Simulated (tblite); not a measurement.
# Run report: B$_{2}$SiH$_{5}$O$_{2}$, polarizability calculation

- system: B$_{2}$SiH$_{5}$O$_{2}$, multiplicity 2, SMILES BO[B]O[SiH3]
- method: IPEA1-xTB, U-SCC (tblite 0.8.0)

The geometry comes from this level: GFN2-xTB.

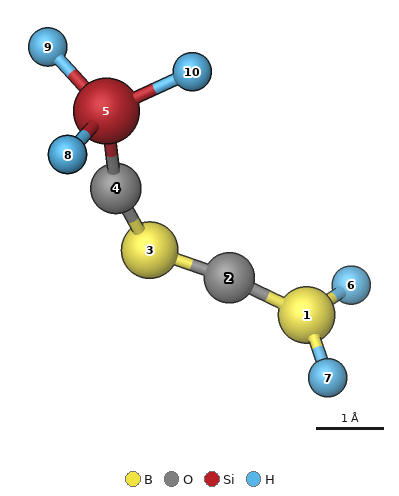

**Figure 1.** The structure as given in the input (ball-and-stick view, seen at a tilt; atoms are numbered from 1 in the order of the input). Bond lengths as drawn: B–H 1.18 Å, B–O 1.28 to 1.32 Å, H–Si 1.46 Å and O–Si 1.62 Å.

Input (job.py)
```python
# IPEA1-xTB finite-field polarizability
import json
import numpy as np
from tblite.interface import Calculator
from tblite.library import ffi
from rdkit import Chem

mol = Chem.MolFromMolFile("molecule.sdf", removeHs=False, sanitize=False)
symbols = [a.GetSymbol() for a in mol.GetAtoms()]
numbers = np.array([a.GetAtomicNum() for a in mol.GetAtoms()])
positions = mol.GetConformer().GetPositions() / 0.5291772

def dipole(field):
    calculator = Calculator("IPEA1-xTB", numbers, positions, charge=0, uhf=1)
    calculator.set("verbosity", 0)
    calculator.set("accuracy", 0.01)
    calculator.add("spin-polarization", 1.0)
    calculator.add("electric-field", ffi.new("double[3]", list(field)))
    return calculator.singlepoint()

F = 0.0005  # field step, atomic units
wfn = dipole([0.0, 0.0, 0.0])
alpha = np.array([(dipole(F * v).get('dipole') - dipole(-F * v).get('dipole')) / (2 * F) for v in np.eye(3)])
print(f"E = {wfn.get('energy'):.8f} Eh")
print("polarizability tensor (bohr^3)")
for row in alpha:
    print("".join(f"{v:12.4f}" for v in row))
w = np.linalg.eigvalsh((alpha + alpha.T) / 2)
print("principal values", np.round(w, 3), " isotropic %.3f" % w.mean())
out = {k: np.asarray(wfn.get(k)).tolist() for k in ("energy", "gradient", "charges", "dipole", "orbital-energies", "orbital-occupations")}
out.update(symbols=symbols, positions=(positions * 0.529177210903).tolist(), alpha=alpha.tolist())
json.dump(out, open("results.json", "w"))
```

File molecule.sdf
```

     RDKit          3D

 10  9  0  0  0  0  0  0  0  0999 V2000
   -1.8315    1.6214    1.0601 B   0  0  0  0  0  0  0  0  0  0  0  0
   -1.3009    0.5054    0.5898 O   0  0  0  0  0  0  0  0  0  0  0  0
   -0.9563   -0.6518    0.1522 B   0  0  0  0  0  2  0  0  0  0  0  0
    0.1875   -1.0819   -0.3502 O   0  0  0  0  0  0  0  0  0  0  0  0
    1.7162   -1.1218   -0.8859 Si  0  0  0  0  0  4  0  0  0  0  0  0
   -1.7563    1.8451    2.2152 H   0  0  0  0  0  0  0  0  0  0  0  0
   -2.3826    2.3479    0.3124 H   0  0  0  0  0  0  0  0  0  0  0  0
    1.6006   -1.1142   -2.3427 H   0  0  0  0  0  0  0  0  0  0  0  0
    2.2373   -2.3772   -0.3472 H   0  0  0  0  0  0  0  0  0  0  0  0
    2.4860    0.0270   -0.4037 H   0  0  0  0  0  0  0  0  0  0  0  0
  2  1  1  0
  3  2  1  0
  4  3  1  0
  5  4  1  0
  6  1  1  0
  7  1  1  0
  8  5  1  0
  9  5  1  0
 10  5  1  0
M  RAD  1   3   2
M  END
$$$$
```

Hardware: 1 thread of Arm Neoverse V2, 24 GiB of memory available, shared host.

Launch command:
```bash
python job.py
```

The program's output
```
E = -17.53466974 Eh
polarizability tensor (bohr^3)
     73.7413    -20.0294    -17.8771
    -20.0294     59.8065     13.2189
    -17.8757     13.2188     46.4872
principal values [36.811 45.583 97.641]  isotropic 60.012
```

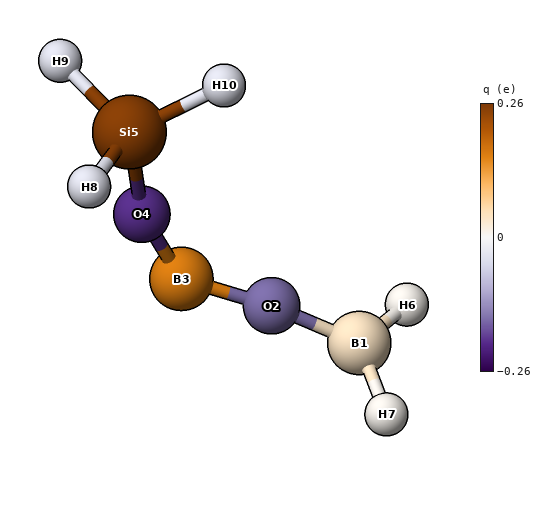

**Figure 2.** Mulliken charges, as the colour of each atom (ball-and-stick view, seen at a tilt; atoms are numbered from 1 in the order of the input). By element: B +0.04 to +0.16, O −0.20 to −0.16, Si +0.25 and H −0.04 to +0.01 e.

Results in brief

- outcome: converged
- total energy: −17.534670 hartree
- basis functions: 39
- largest force: 1.026 eV/Å
- dipole moment: 0.15 D
- peak memory: 0.11 GiB

Time and hardware: the tblite run behind this (10 atoms in its input) needed 0.22 s on one thread of Arm Neoverse V2. The machine was shared with other jobs, which can slow a run.
